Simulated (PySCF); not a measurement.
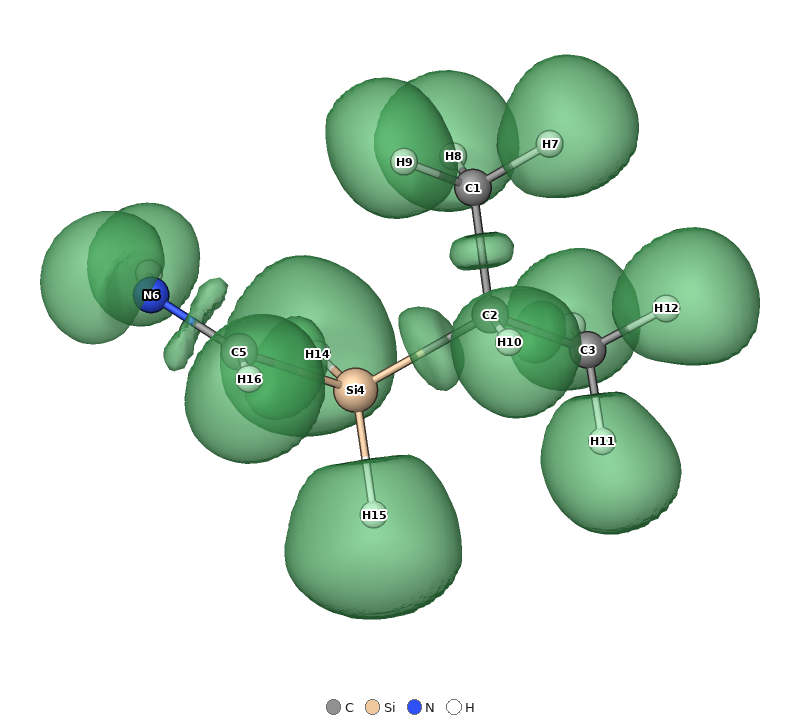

Figure. C₄H₁₁NSi (SMILES [H]/N=C\[SiH2]C(C)C). Isosurface of the electron localisation function at 0.85 (green), seen at a tilt. Only the valence region is drawn (cores and ρ < 0.01 e/Å³ removed).

Geometry: PBE0-D3(BJ)/def2-SVP.

These are results of PBE0/pcSseg-1, SCF density, gas phase, non-relativistic in PySCF, not measurements.

```yaml
atoms:
  - { symbol: C, position_ang: [-0.4081, 1.2107, 0.9507] }
  - { symbol: C, position_ang: [-0.4720, 0.1398, -0.1377] }
  - { symbol: C, position_ang: [-1.6741, -0.7865, 0.0398] }
  - { symbol: Si, position_ang: [1.1506, -0.8363, -0.2237] }
  - { symbol: C, position_ang: [2.6044, 0.3397, -0.5649] }
  - { symbol: N, position_ang: [3.5564, 0.6290, 0.2308] }
  - { symbol: H, position_ang: [-1.3265, 1.8209, 0.9599] }
  - { symbol: H, position_ang: [-0.3092, 0.7562, 1.9508] }
  - { symbol: H, position_ang: [0.4439, 1.8948, 0.8134] }
  - { symbol: H, position_ang: [-0.5618, 0.6435, -1.1192] }
  - { symbol: H, position_ang: [-1.7445, -1.5345, -0.7654] }
  - { symbol: H, position_ang: [-2.6166, -0.2134, 0.0446] }
  - { symbol: H, position_ang: [-1.6211, -1.3320, 0.9967] }
  - { symbol: H, position_ang: [1.4325, -1.5021, 1.0907] }
  - { symbol: H, position_ang: [1.0742, -1.8752, -1.2997] }
  - { symbol: H, position_ang: [2.6223, 0.8599, -1.5444] }
  - { symbol: H, position_ang: [3.4585, 0.1048, 1.1106] }
```

**Where are the electrons localised?**

The ELF exceeds this value in two regions between bonded C–C atoms (shared pairs), one region between bonded C–N atoms (shared pairs), two regions between bonded C–Si atoms (shared pairs), eleven regions around hydrogen nuclei and one lobe on N, pointing away from the bonds (lone pairs). Along the contacts the grid gives the following. C–N (1.27 Å): the ELF peaks at about 0.90 between the atoms, as expected for localised, covalent bonding. C–C (1.53 Å): the ELF peaks at about 0.95 between the atoms: a covalent bond.

The PBE0/pcSseg-1 NMR shielding run behind this (17 atoms in its input) took 51 s (wall time) on one thread of Intel Xeon at 2.7 GHz, with a peak memory of 0.78 GiB. The host was shared with other jobs, which can slow a run.
